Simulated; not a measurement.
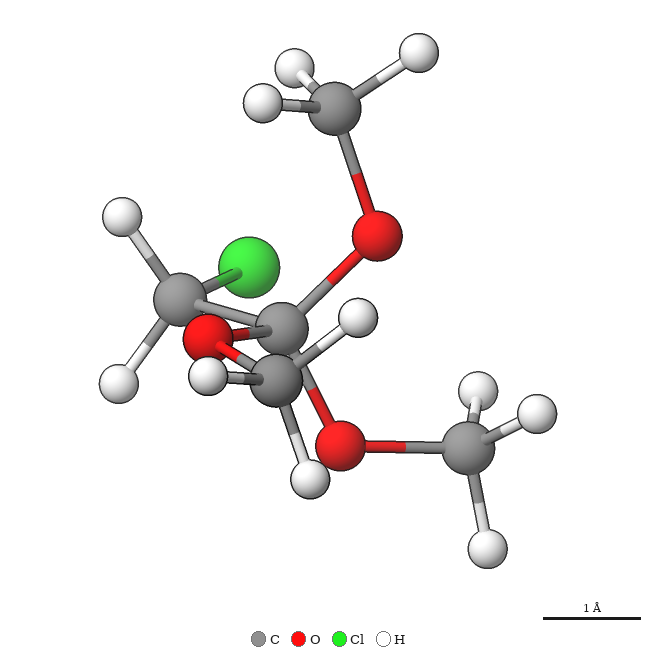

Starting geometry of the run.

Input file:

```yaml
crystal:
  periodic: [false, false, false]
  atoms:
    - {symbol: C, position_ang: [-0.835958, 1.922106, 0.233345]}
    - {symbol: O, position_ang: [-0.473024, 0.619103, 0.634007]}
    - {symbol: C, position_ang: [0.365860, -0.070218, -0.230522]}
    - {symbol: C, position_ang: [1.647648, 0.680398, -0.600136]}
    - {symbol: Cl, position_ang: [2.546984, 1.226112, 0.825818]}
    - {symbol: O, position_ang: [-0.222701, -0.288033, -1.471876]}
    - {symbol: C, position_ang: [-1.373699, -1.111027, -1.452234]}
    - {symbol: O, position_ang: [0.664287, -1.292924, 0.348109]}
    - {symbol: C, position_ang: [0.484269, -1.465310, 1.742377]}
    - {symbol: H, position_ang: [-1.183718, 1.938758, -0.803598]}
    - {symbol: H, position_ang: [-1.649517, 2.230002, 0.888950]}
    - {symbol: H, position_ang: [-0.003104, 2.622134, 0.354479]}
    - {symbol: H, position_ang: [2.282978, -0.001212, -1.159637]}
    - {symbol: H, position_ang: [1.422727, 1.551900, -1.211054]}
    - {symbol: H, position_ang: [-1.122622, -2.129404, -1.148797]}
    - {symbol: H, position_ang: [-1.758609, -1.117157, -2.470956]}
    - {symbol: H, position_ang: [-2.137431, -0.711520, -0.778627]}
    - {symbol: H, position_ang: [0.897716, -2.448989, 1.964038]}
    - {symbol: H, position_ang: [1.020186, -0.709498, 2.318245]}
    - {symbol: H, position_ang: [-0.572269, -1.445190, 2.018078]}
basis:
  gaussian: {orbitals: "6-31G*"}
hamiltonian: {xc: {name: r2SCAN}}
md: {timestep: 0.5 fs, n_steps: 50, ensemble: nvt_nose_hoover, temperature: 1500, initial_velocities: maxwell_boltzmann, seed: 520}
```

Command:

```sh
dft run in.yaml --threads 4 --pin off --events-out ev --progress --plain --max-ram 41984MiB --backend cpu
```

Result (its end):

```
mean field -24017.48975544 eV, -882.6264688730 hartree, gradient 2.5e-5 eV, S^2 0.000000; 1 other end points of the search recorded, 0 dependent functions left out
the calculation of the forces begins
reference -24017.48976475 eV, -882.6264692154 hartree; 41, 41 occupied and 120, 120 virtual orbitals, 1955 factors
md step    50: t =    25.00 fs  T =   604.4 K  F+E_penalty+E_count = -24017.48975544 eV  E_kin = 1.406214 eV  conserved = -24016.13473042 eV  (52 SCF iters)
Total energy: -24017.48976475 eV, -882.6264692154 hartree
Atom 0 at    -0.706902     1.919227     0.151164 Å, force     1.905735     3.307329     4.927708 eV/Å
Atom 1 at    -0.467655     0.622787     0.597244 Å, force     2.116233    -1.100143    -0.885337 eV/Å
Atom 2 at     0.402692    -0.081872    -0.358071 Å, force    -0.749925     0.596057     1.977634 eV/Å
Atom 3 at     1.735854     0.670148    -0.657300 Å, force     0.207218     0.764741    -1.937477 eV/Å
Atom 4 at     2.452532     1.240156     0.924929 Å, force    -0.312250     0.282405    -0.770553 eV/Å
Atom 5 at    -0.361245    -0.301084    -1.537648 Å, force     3.958200     1.348485     0.859563 eV/Å
Atom 6 at    -1.441434    -1.062382    -1.218559 Å, force    -1.395567    -2.235153    -2.867421 eV/Å
Atom 7 at     0.833118    -1.288441     0.352005 Å, force     0.713700     1.666690    -5.482700 eV/Å
Atom 8 at     0.469481    -1.509456     1.603735 Å, force    -0.336807    -1.495755     4.133677 eV/Å
Atom 9 at    -1.358318     1.877102    -0.617658 Å, force    -2.653925     0.360231    -2.793874 eV/Å
Atom 10 at    -1.193768     2.489203     1.180953 Å, force     1.235690    -1.325850    -3.166841 eV/Å
Atom 11 at     0.242368     2.545965    -0.190940 Å, force    -1.705414    -1.302428     0.937359 eV/Å
Atom 12 at     2.440043    -0.137726    -0.920088 Å, force    -0.296478     0.422648    -0.457684 eV/Å
Atom 13 at     1.717983     1.538353    -1.571501 Å, force    -0.047620    -2.320349     2.847953 eV/Å
Atom 14 at    -1.110930    -1.971820    -0.728613 Å, force    -0.408106    -0.285561     0.497854 eV/Å
Atom 15 at    -1.866277    -1.335695    -2.228942 Å, force     0.167061    -0.077055     0.922766 eV/Å
Atom 16 at    -2.171121    -0.482338    -0.741779 Å, force    -1.322067     0.574343     1.405127 eV/Å
Atom 17 at     1.148551    -2.324562     2.009155 Å, force    -0.296696     0.901740    -0.377622 eV/Å
Atom 18 at     0.580150    -0.606546     2.242894 Å, force    -0.375306    -0.587050    -0.073378 eV/Å
Atom 19 at    -0.520930    -1.986797     1.665466 Å, force    -0.403678     0.504673     0.303244 eV/Å
Dipole moment:    -0.273246     0.011019    -0.221835 e Å
```

The run converged.

The run behind this (20 atoms in its input) took 3.6 min on 4 threads of AMD EPYC 7R13. The host was shared, and the program was a development build.
